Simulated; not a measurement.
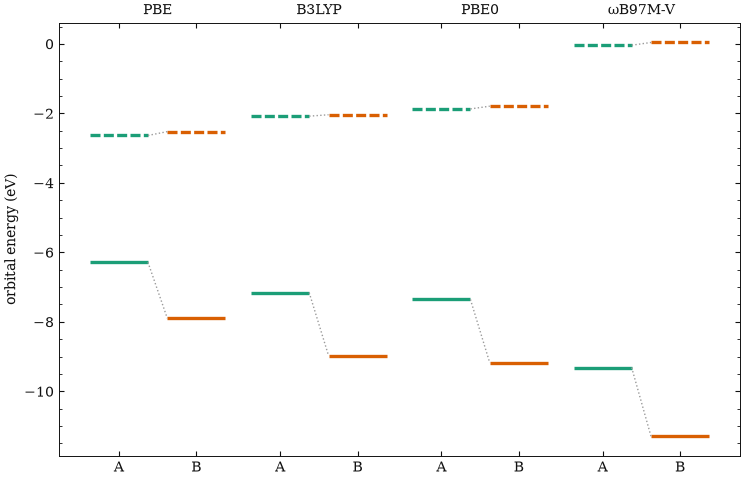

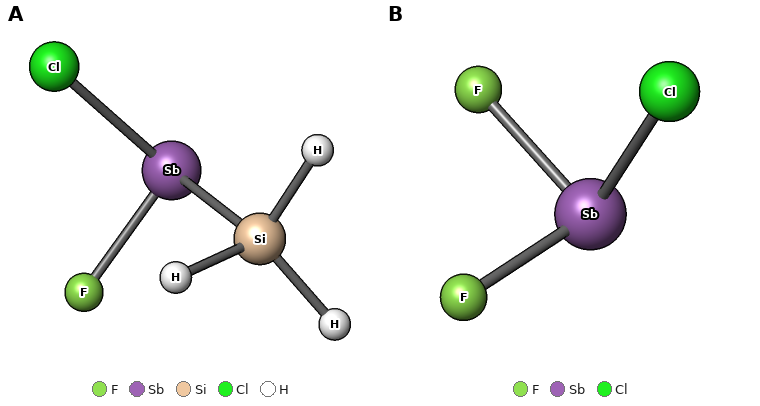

One change: A, SiSbH₃ClF (SMILES [F][Sb]([SiH3])[Cl]), becomes B, SbClF₂ (SMILES [F][Sb]([F])[Cl]). SiH₃ on Sb is replaced by F. HOMO (solid) and LUMO (dashed) computed in def2-TZVPP at PBE0-D4/def2-TZVP geometries, both minima by their frequencies, gas phase. Empty levels above zero depend strongly on the basis.

### What does the change do to HOMO and LUMO?

PBE: the HOMO falls by 1.61 eV, the LUMO rises by 0.11 eV, and the separation goes from 3.65 to 5.37 eV. B3LYP: the HOMO falls by 1.81 eV, the LUMO rises by 0.04 eV, and the separation goes from 5.08 to 6.93 eV. PBE0: the HOMO falls by 1.83 eV, the LUMO rises by 0.08 eV, and the separation goes from 5.48 to 7.39 eV. ωB97M-V: the HOMO falls by 1.98 eV, the LUMO rises by 0.08 eV, and the separation goes from 9.28 to 11.34 eV.

### Do the functionals agree on the effect?

They agree on the direction for both levels; the HOMO shift lies between −1.98 and −1.61 eV and the LUMO shift between 0.04 and 0.11 eV, while the separations themselves differ by up to 6.0 eV between functionals.

Known limits of this run: core potentials past krypton; spin-orbit coupling is left out, and with Sb it can shift these values.
